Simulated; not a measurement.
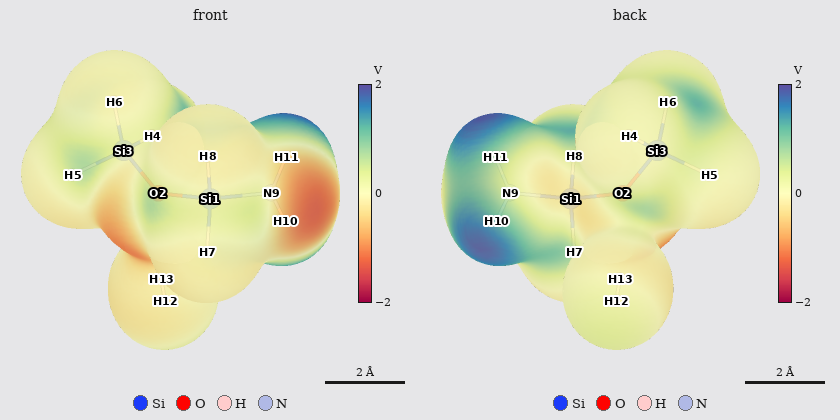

Figure. H7NOSi2···H2. The electrostatic potential painted on the density surface at 0.002 e/bohr³, seen from the front and from behind; red is negative and blue positive.

Method: RKS B3LYP-D4/6-31G*.

```yaml
atoms:
  - { symbol: Si, position_ang: [-0.2769, 0.1554, -0.0439] }
  - { symbol: O, position_ang: [-0.3488, -0.2128, 1.5757] }
  - { symbol: Si, position_ang: [-1.3797, -0.3066, 2.8619] }
  - { symbol: H, position_ang: [-2.2398, -1.5196, 2.7694] }
  - { symbol: H, position_ang: [-0.5812, -0.3766, 4.1119] }
  - { symbol: H, position_ang: [-2.2682, 0.8888, 2.9201] }
  - { symbol: H, position_ang: [1.1643, 0.2366, -0.3693] }
  - { symbol: H, position_ang: [-0.9928, 1.4389, -0.2611] }
  - { symbol: N, position_ang: [-0.9938, -0.9838, -1.1146] }
  - { symbol: H, position_ang: [-0.5760, -1.8946, -1.2611] }
  - { symbol: H, position_ang: [-1.9976, -1.0174, -1.2433] }
  - { symbol: H, position_ang: [1.6261, -2.9486, 1.9128] }
  - { symbol: H, position_ang: [1.2472, -2.3106, 1.8700] }
```

Describe the electrostatic potential map.

The most negative region (about −1.2 V) lies over N9, the most positive (about +1.9 V) over H10 and H11. N9 is a likely acceptor of a hydrogen bond.

Run time: the B3LYP-D4/6-31G* relaxation behind this (13 atoms in its input) needed 41 s on 2 threads of Arm Neoverse V2, with a peak memory of 0.18 GiB. The command was `dft run input.yaml --threads 2 --pin off --max-ram 3072MiB --backend cpu --events-out ev --progress --plain --runs-dir out`. The host was shared, and the program was a development build.
